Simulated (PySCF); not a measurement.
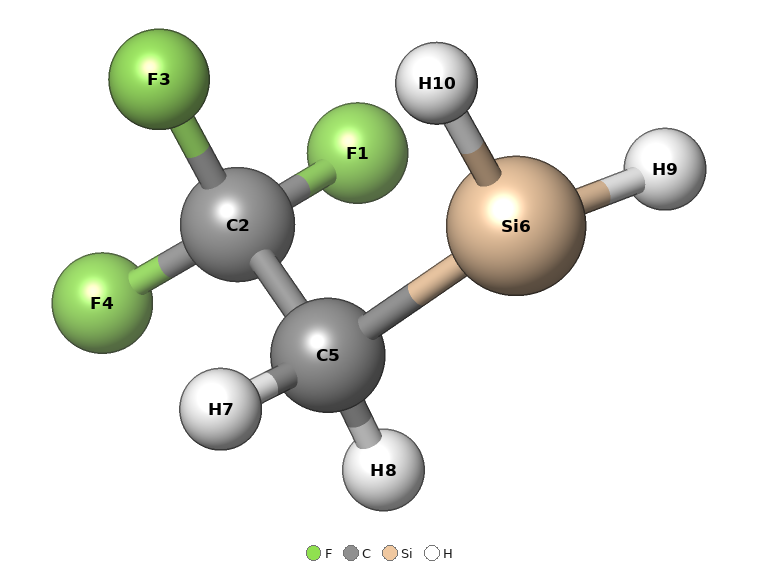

Charge 0, doublet. The geometry was computed by an optimisation with GFN2-xTB. No frequency run is at hand to confirm it as a minimum. Level of theory: UKS B3LYP, pcH-1 on C F H Si, non-relativistic (PySCF 2.14.0).

Give the isotropic hyperfine couplings (Fermi-contact term alone) of F1, C2, F3, F4, C5, Si6, H7, H8, H9, H10.

```
atom  isotope  a_iso (MHz)
  F1      19F         20.4
  C2      13C         35.8
  F3      19F         20.2
  F4      19F         12.1
  C5      13C         16.3
 Si6     29Si       −434.4
  H7       1H          4.5
  H8       1H          4.4
  H9       1H         30.1
 H10       1H         30.1
```

The geometry is semi-empirical. Around Si such bond lengths and angles can be off by a tenth of an ångström or more and by several degrees, and values that hang on the shape move with them.

The PySCF run behind this (10 atoms in its input) took 33 s (wall time) on one thread of Arm Neoverse V2, with a peak memory of 0.69 GiB. The host was shared with other jobs, which can slow a run.
